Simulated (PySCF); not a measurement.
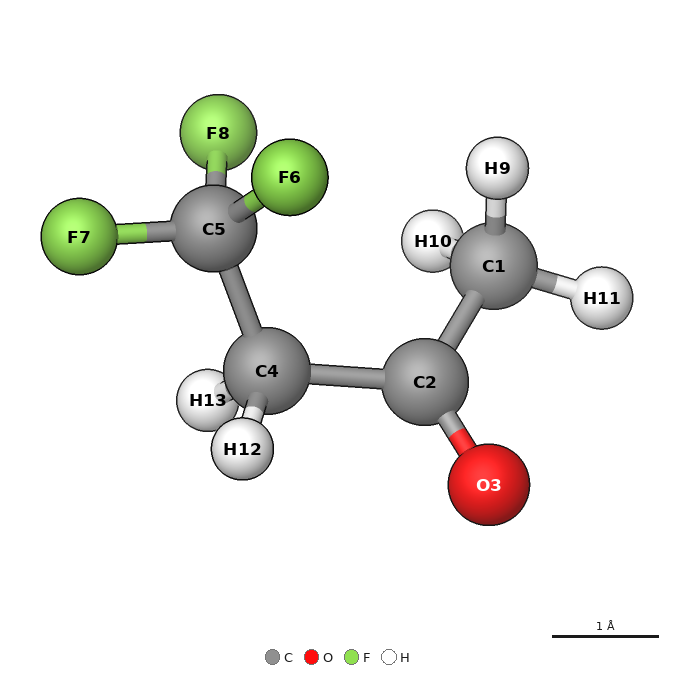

Computed geometry: PBE0-D3(BJ)/def2-SVP optimisation. No frequency run is at hand to confirm it as a minimum.

### Describe the coordination of atom 1.

C1 has 4 neighbours (C2 at 1.50, H9 at 1.10, H10 at 1.10, H11 at 1.10 Å); the arrangement is tetrahedral.

### What is the geometry at C4?

C4 has 4 neighbours (C2 at 1.53, C5 at 1.51, H12 at 1.10, H13 at 1.10 Å); the arrangement is tetrahedral.

### What is the geometry at C2?

C2 has 3 neighbours (C1 at 1.50, O3 at 1.20, C4 at 1.53 Å); the arrangement is trigonal planar.

### Describe the coordination of atom 5.

C5 has 4 neighbours (C4 at 1.51, F6 at 1.34, F7 at 1.33, F8 at 1.34 Å); the arrangement is tetrahedral.

### What is the dihedral angle C2–C4–C5–F7?

171° in size, that is anti.

Cost: the PBE0-D3(BJ)/def2-SVP geometry optimisation behind this (13 atoms in its input) took 89 s of wall time on one thread (processor not recorded).
